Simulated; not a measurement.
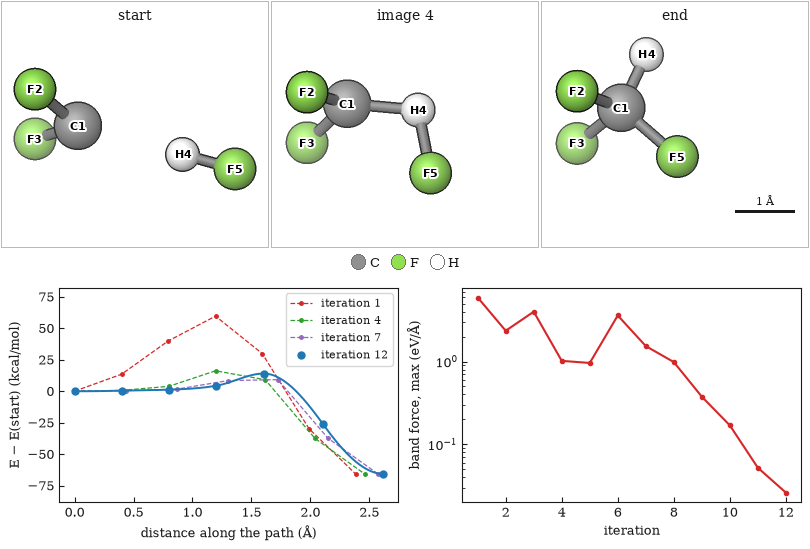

A search for the minimum-energy path of CHF₃ by the nudged elastic band. Images are numbered from 0 (start) to 6 (end). The plot follows the band through its iterations. Style: ball-and-stick. Shown from a free direction.

Level of theory: RKS PBE0-D4/def2-SVP.

Input
```yaml
crystal:
  periodic: [false, false, false]
  atoms:
    - {symbol: C, position_ang: [0.221008, -0.425433, -0.409347]}
    - {symbol: F, position_ang: [-0.056604, -1.677957, -0.440821]}
    - {symbol: F, position_ang: [1.039973, -0.211073, -1.373828]}
    - {symbol: H, position_ang: [-0.437358, 0.839805, 0.806338]}
    - {symbol: F, position_ang: [-0.766919, 1.474758, 1.417560]}
basis:
  gaussian: {orbitals: def2-SVP}
hamiltonian: {xc: pbe0, dispersion: d4}
neb:
  images: 5
  climbing: true
  max_iterations: 40
  initial_path: idpp
  final_atoms:
    - {symbol: C, position_ang: [-0.050577, 0.024407, -0.021162]}
    - {symbol: F, position_ang: [-0.194079, -1.291476, 0.122065]}
    - {symbol: F, position_ang: [0.959223, 0.251029, -0.858778]}
    - {symbol: H, position_ang: [-0.971677, 0.468395, -0.405986]}
    - {symbol: F, position_ang: [0.257210, 0.547744, 1.163761]}
```

Run as
```bash
dft run in.yaml --threads 2 --pin off --events-out ev --progress --plain --max-ram 4352MiB
```

### How did the profile develop, and is the result final?

The run is converged, with reservations. The band converged in 12 iterations. The largest component of the band force went from 5.9 to 0.026 eV/Å. The climbing image converged on the top of the path. Its curvatures weren't checked. The largest force component is 0.16 eV/Å at the start and 0.52 eV/Å at the end; unless such forces sit on atoms held in place, that end is no minimum, and the barrier measured from it can be far off. The first iteration put the highest image at 59.6 kcal/mol. The energy climbs by 14.0 kcal/mol to image 4 and then falls by 79.7 kcal/mol, so the end point sits at −65.7 kcal/mol.

Time and hardware: the run behind this (5 atoms in its input) took 67 s (wall time) on 2 threads (processor not recorded). The program was a development build.
